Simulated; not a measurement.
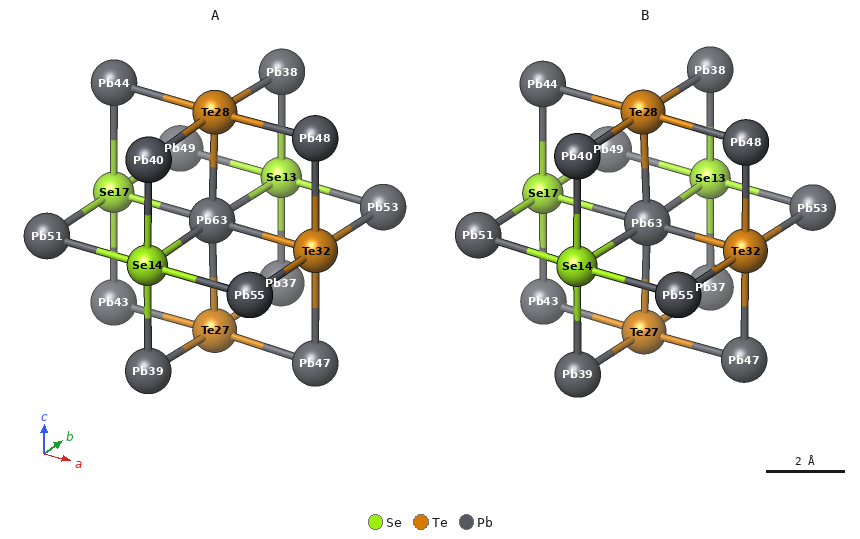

Two geometries of a crystal of Se20Te12Pb32 (a generated structure), drawn at one scale. One is the start of a relaxation, the other its converged end. A ball-and-stick model of the atoms within 5.0 Å of the atom that moves most (axes of the cell of the calculation (origin shifted)), seen from a free direction.

The calculation used DFT, PBEsol, PAW, plane waves. Settings: plane-wave cutoff 420 eV; k-point mesh 1 × 1 × 1; mesh shifted by (0.25, 0.25, 0.25); no spin polarisation; cell relaxed at fixed shape; force threshold 0.03 eV/Å; at most 80 steps.

Question: Which of the two is the end point?

Answer: Structure A is the relaxed one. After 3 geometry steps the energy has fallen by 8.7 meV per atom. The largest force component goes from 0.65 to 0.028 eV/Å. Pressure: 0.42 GPa at the start and 0.04 GPa at the end. The largest move relative to the cell is that of Pb63, 0.16 Å roughly along [−3 −1 1]. Largest moves by element: Pb 0.16 Å, Se 0.06 Å, Te 0.06 Å. The volume changes by +0.6 %, with a = b = c 12.458 → 12.481 Å (+0.2 %). Some distances before and after: Se17–Pb63 3.183 → 3.029 Å, Se14–Pb40 3.163 → 3.028 Å, Te32–Pb63 3.079 → 3.211 Å, Te32–Pb48 3.093 → 3.217 Å. Among the angles between lasting bonds that change: Se13–Pb63–Te32 92.5° → 88.8°, Se14–Pb63–Se17 87.6° → 91.1°, Te27–Pb63–Te32 91.8° → 88.3°. The space group stays P1 (No. 1).

The run behind this (64 atoms in its input) took 16 s of wall time on one NVIDIA H100 GPU, with 4 threads of AMD EPYC 7R13. Launch command: `dft run in.yaml --threads 4 --pin off --max-ram 61750MiB --runs-dir r --events-out ev --progress --plain --backend cuda --devices 0, --max-vram 37GiB`. The host was shared, so the time is rough. The program was a development build.
